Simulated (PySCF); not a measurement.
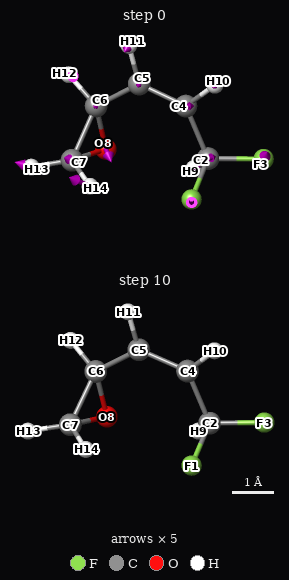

The structure of C$_{5}$H$_{6}$F$_{2}$O before (top) and after (bottom) a relaxation, at one scale. The purple arrows give the displacements, 5 times their true length.

Style: ball-and-stick. Shown at a tilt.

The start comes from GFN2-xTB. Its atoms were then displaced at random by about 0.01 Å.

Level of theory: PBE0-D3(BJ)/def2-SVP geometry optimisation, gas phase in PySCF 2.14.0, density-fitted response routines. 

Summarise the run.

Over 10 geometry steps the energy falls by 14.3 kJ/mol. The largest move after the best rigid fit is that of H14, 0.15 Å. By element the largest moves are H 0.15 Å, F 0.10 Å, O 0.09 Å, C 0.06 Å. Among the contacts that change: C7–H13 1.048 → 1.097 Å, C4–C5 1.304 → 1.337 Å, C2–H9 1.077 → 1.098 Å, C4–H10 1.114 → 1.095 Å. Bond angles that change, for instance: F3–C2–C4 111.8° → 109.0°, C5–C6–O8 121.6° → 119.4°. Cost: 82 s on 1 thread of Intel(R) Xeon(R) Platinum 8488C, with other jobs on the host.
